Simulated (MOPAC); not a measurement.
# AlN2H4Br (SMILES [NH2][Al]([NH2])[Br]) at AM1

Aim: the vertical ionisation energy of AlN2H4Br at AM1, from 2 runs. 

The calculation is run with MOPAC 23.2.5.

10 further runs of the same task are left out: 10 set aside as unsound or not needed.

### 1 Starting point

AlN2H4Br has 8 atoms, charge 0, and is taken as a singlet. SMILES: `[NH2][Al]([NH2])[Br]`. The shape was relaxed beforehand at AM1.

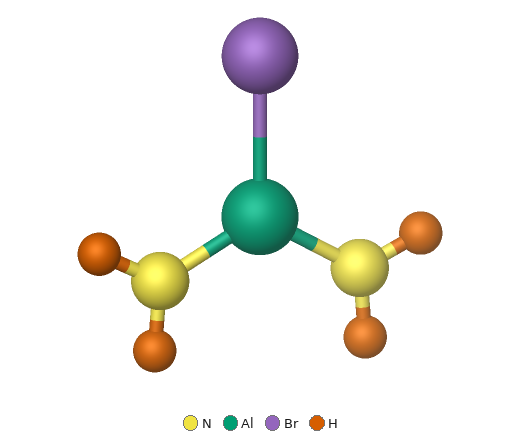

Viewed from a chosen angle; nitrogen yellow, aluminium teal, bromine purple, hydrogen orange.

### 2 Vibrational wavenumbers at AM1

Input file albrh4n2.mop:

```
AM1 FORCE THERMO(200,600,200) THREADS=1 AUX(PRECISION=6)
AlBrH4N2

N -0.233569 1 1.462809 1 -0.078548 1
Al -0.154127 1 -0.168786 1 -0.403515 1
N 0.537513 1 -1.224921 1 0.682865 1
Br -1.004618 1 -0.968390 1 -2.363456 1
H -0.631481 1 2.130658 1 -0.687762 1
H 0.111684 1 1.880859 1 0.746904 1
H 0.925288 1 -0.953491 1 1.549637 1
H 0.610066 1 -2.199375 1 0.539012 1
```

Run with:

```sh
$ mopac albrh4n2.mop
```

albrh4n2.out:

```text
MOPAC v23.2.5
AM1 CALCULATION RESULTS
[...]
           Empirical Formula: H4 N2 Al Br  =     8 atoms
      MOLECULAR POINT GROUP   :   C2v
[...]
 DIPOLE           X         Y         Z       TOTAL
 POINT-CHG.    -0.980     1.728    -0.001     1.987
 HYBRID        -0.705     1.244    -0.000     1.429
 SUM           -1.685     2.972    -0.001     3.416
          GRADIENT NORM =   0.03326
[...]
          ZERO POINT ENERGY      35.242 KCAL/MOL
[...]
 FREQUENCY           144.98         N 1 -- Al2         +19.3% (401.6%)      3.2%
[...]
 FREQUENCY           209.70         N 1 -- Al2         +20.1% (281.5%)      0.3%
[...]
 FREQUENCY          3537.98         N 1 -- H 6         +25.3% ( 51.5%)     97.9%
[...]
 FREQUENCY          3538.59         N 3 -- H 8         +25.0% ( 51.2%)     97.9%
[...]
 FREQUENCY          3592.78         N 1 -- H 5         +25.4% ( 49.6%)     97.6%
[...]
 FREQUENCY          3596.71         N 3 -- H 7         +25.1% ( 49.2%)     97.4%
[...]
   TEMP. (K)   PARTITION FUNCTION   H.O.F.    ENTHALPY  HEAT CAPACITY ENTROPY
                                   KCAL/MOL   CAL/MOLE    CAL/K/MOL  CAL/K/MOL
 298.00  VIB.     0.9275D+01                  1984.5041    13.6548    11.0855
         ROT.     0.1001D+06                   888.2803     2.9808    25.8620
         INT.     0.9287D+06                  2872.7844    16.6357    36.9475
         TRA.     0.1583D+28                  1480.4672     4.9680    40.6959
         TOT.                      -90.289    4353.2516    21.6037    77.6433
 200.00  VIB.     0.3159D+01                   835.4489     9.6181     6.4633
         ROT.     0.5506D+05                   596.1613     2.9808    24.6733
[...]
           FORCE CONSTANT IN CARTESIAN COORDINATES (Millidynes/A)
    ATOM   CHEMICAL       X               Y               Z
   NUMBER   SYMBOL  FORCE CONSTANT  FORCE CONSTANT  FORCE CONSTANT
      1       N       11.005130        9.765615        0.710140
      2      Al        8.831431        6.893793        0.534640
      3       N       10.212117       10.558628        0.710140
      4      Br        0.643090        1.765672        0.055546
      5       H        2.954519        5.197440        0.149411
      6       H        2.942337        5.202020        0.136447
      7       H        2.116203        6.028154        0.136447
      8       H        7.094742        1.057217        0.149411
[...]
 * JOB ENDED NORMALLY *
[...]
```

Run time: 0.08 s. Hardware: 1 thread of Arm Neoverse V1, shared host.

### 3 The doublet cation: a single-point energy at AM1

Input file job.mop:

```
AM1 DISP UHF CHARGE=1 1SCF THREADS=1 AUX(PRECISION=6)
AlBrH4N2, AM1

N     -0.233569 1     1.462809 1    -0.078548 1
Al    -0.154127 1    -0.168786 1    -0.403515 1
N      0.537513 1    -1.224921 1     0.682865 1
Br    -1.004618 1    -0.968390 1    -2.363456 1
H     -0.631481 1     2.130658 1    -0.687762 1
H      0.111684 1     1.880859 1     0.746904 1
H      0.925288 1    -0.953491 1     1.549637 1
H      0.610066 1    -2.199375 1     0.539012 1
```

Run with:

```sh
$ mopac job.mop
```

job.out:

```text
MOPAC v23.2.5
AM1 CALCULATION RESULTS
[...]
           Empirical Formula: H4 N2 Al Br  =     8 atoms
      MOLECULAR POINT GROUP   :   C2v
[...]
     SCF FIELD WAS ACHIEVED
[...]
                              SUM =        119.73446 KCAL/MOL = FINAL HEAT OF FORMATION
          TOTAL ENERGY            =       -867.38832 EV
          ELECTRONIC ENERGY       =      -2080.52951 EV
          CORE-CORE REPULSION     =       1213.14118 EV
          COSMO AREA              =        121.92 SQUARE ANGSTROMS
          COSMO VOLUME            =        110.35 CUBIC ANGSTROMS
          IONIZATION POTENTIAL    =         14.620900 EV
          ALPHA SOMO LUMO (EV)    =        -15.137 -5.551
          BETA  SOMO LUMO (EV)    =        -14.621 -8.381
          NO. OF ALPHA ELECTRONS  =         12
          NO. OF BETA  ELECTRONS  =         11
          MOLECULAR WEIGHT        =        138.9305         POINT GROUP:  C2v
[...]
                             CARTESIAN COORDINATES
   1    N       -0.233569000     1.462809000    -0.078548000
   2   Al       -0.154127000    -0.168786000    -0.403515000
   3    N        0.537513000    -1.224921000     0.682865000
   4   Br       -1.004618000    -0.968390000    -2.363456000
   5    H       -0.631481000     2.130658000    -0.687762000
   6    H        0.111684000     1.880859000     0.746904000
   7    H        0.925288000    -0.953491000     1.549637000
   8    H        0.610066000    -2.199375000     0.539012000
           Empirical Formula: H4 N2 Al Br  =     8 atoms
      MOLECULAR POINT GROUP   :   C2v
[...]
              NET ATOMIC CHARGES AND DIPOLE CONTRIBUTIONS
  ATOM NO.   TYPE          CHARGE      No. of ELECS.   s-Pop       p-Pop
    1          N          -0.208004        5.2080     1.50455     3.70345
    2         Al           0.473701        2.5263     0.84784     1.67846
    3          N          -0.207975        5.2080     1.50457     3.70341
    4         Br          -0.031757        7.0318     1.96791     5.06385
    5          H           0.257401        0.7426     0.74260
    6          H           0.229615        0.7704     0.77038
    7          H           0.229625        0.7704     0.77038
    8          H           0.257395        0.7426     0.74260
 DIPOLE           X         Y         Z       TOTAL
 POINT-CHG.     3.353     3.151     7.726     8.992
 HYBRID         0.791     0.744     1.824     2.123
 SUM            4.144     3.895     9.550    11.115
[...]
                    (S**2)  =    0.867632
[...]
 * JOB ENDED NORMALLY *
[...]
```

Wall time 0.04 s (1 thread of Arm Neoverse V1, shared host).

### 4 What came out

Level: AM1.

```
                                          quantity           value
                     run 2, AM1: heat of formation  -90.3 kcal/mol
            run 2, AM1: lowest harmonic wavenumber        145 cm⁻¹
           run 2, AM1: highest harmonic wavenumber       3597 cm⁻¹
                     run 2, AM1: zero-point energy    147.5 kJ/mol
                      doublet cation: total energy    -31.87593 Eh
        doublet cation: HOMO energy (over α and β)       -14.62 eV
        doublet cation: LUMO energy (over α and β)        -8.38 eV
                 doublet cation: heat of formation  119.7 kcal/mol
                              doublet cation: ⟨S²⟩           0.868
vertical ionisation energy (to the doublet cation)        9.107 eV
```

**Reading.** Removing an electron at fixed nuclei costs 9.11 eV (210 kcal/mol). All 18 modes (run 2, AM1) are real, so the shape is a minimum at this level. ⟨S²⟩ (doublet cation) is 0.87 where a pure doublet has 0.75: the reference is spin-contaminated.
